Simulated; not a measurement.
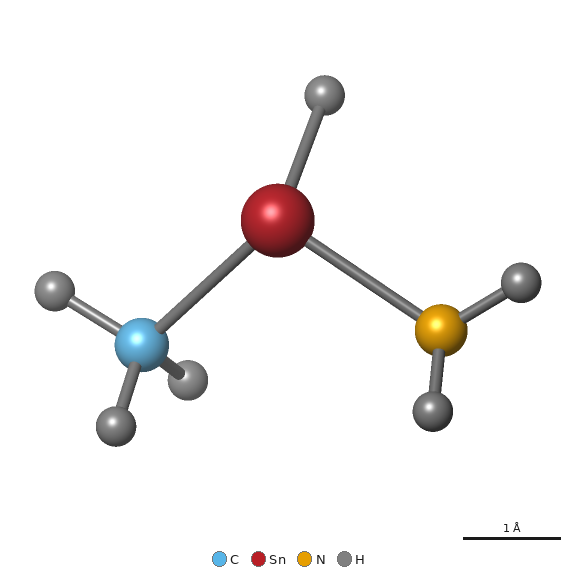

Starting geometry of the run.

Input file:

```yaml
crystal:
  periodic: [false, false, false]
  atoms:
    - {symbol: C, position_ang: [-0.858012, 0.865494, -0.939379]}
    - {symbol: Sn, position_ang: [0.881573, 0.484111, 0.284287]}
    - {symbol: N, position_ang: [0.435328, -1.274157, 1.224639]}
    - {symbol: H, position_ang: [-1.055298, -0.030155, -1.530915]}
    - {symbol: H, position_ang: [-0.671265, 1.710386, -1.601814]}
    - {symbol: H, position_ang: [-1.720308, 1.085274, -0.310608]}
    - {symbol: H, position_ang: [2.231511, 0.052894, -0.718038]}
    - {symbol: H, position_ang: [-0.359776, -1.239021, 1.849880]}
    - {symbol: H, position_ang: [1.204645, -1.701127, 1.724748]}
basis:
  gaussian: {orbitals: def2-SVP}
magnetization: {spin_polarized: true, initial_magnetization: 1}
hamiltonian: {xc: {name: PBE}}
md: {timestep: 0.5 fs, n_steps: 50, ensemble: nvt_langevin, temperature: 500, initial_velocities: maxwell_boltzmann, friction: 0.01, seed: 221}
```

Command:

```sh
dft run in.yaml --threads 4 --pin off --events-out ev --progress --plain --max-ram 10444MiB
```

Output (its end):

```
mean field -8449.31368372 eV, -310.5065507261 hartree, gradient 8.9e-6 eV, S^2 0.752409; 1 other end points of the search recorded, 0 dependent functions left out
the calculation of the forces begins
reference -8449.31372166 eV, -310.5065521204 hartree; 21, 20 occupied and 63, 64 virtual orbitals, 969 factors
md step    50: t =    25.00 fs  T =   336.6 K  F+E_penalty+E_count = -8449.31368372 eV  E_kin = 0.391569 eV  (31 SCF iters)
Total energy: -8449.31372166 eV, -310.5065521204 hartree
Atom 0 at    -0.929392     0.814760    -0.872070 Å, force     0.279529    -1.443357     1.543581 eV/Å
Atom 1 at     0.910617     0.489734     0.251180 Å, force    -0.231517    -1.129907     0.575901 eV/Å
Atom 2 at     0.150441    -1.397771     1.173112 Å, force    -0.194993     0.965930     0.779158 eV/Å
Atom 3 at    -1.081923    -0.016211    -1.538653 Å, force    -0.144894    -1.032563    -0.493384 eV/Å
Atom 4 at    -0.969403     1.671313    -1.442877 Å, force     0.122290     2.727369    -1.596564 eV/Å
Atom 5 at    -1.729670     0.865907    -0.131559 Å, force    -0.407964    -0.117252     0.341818 eV/Å
Atom 6 at     2.274936    -0.030679    -0.807019 Å, force    -0.320264     0.001112     0.148307 eV/Å
Atom 7 at    -0.658673    -1.224660     1.862201 Å, force     1.126617    -0.083813    -1.059285 eV/Å
Atom 8 at     0.883351    -1.837737     1.770419 Å, force    -0.228805     0.112481    -0.239530 eV/Å
Dipole moment:    -0.093244     0.112925     0.205176 e Å
```

Self-consistency was reached.

The run behind this (9 atoms in its input) needed 45 s (wall time) on 4 threads of Arm Neoverse V2. The host was shared, so the time is rough. The program was a development build.
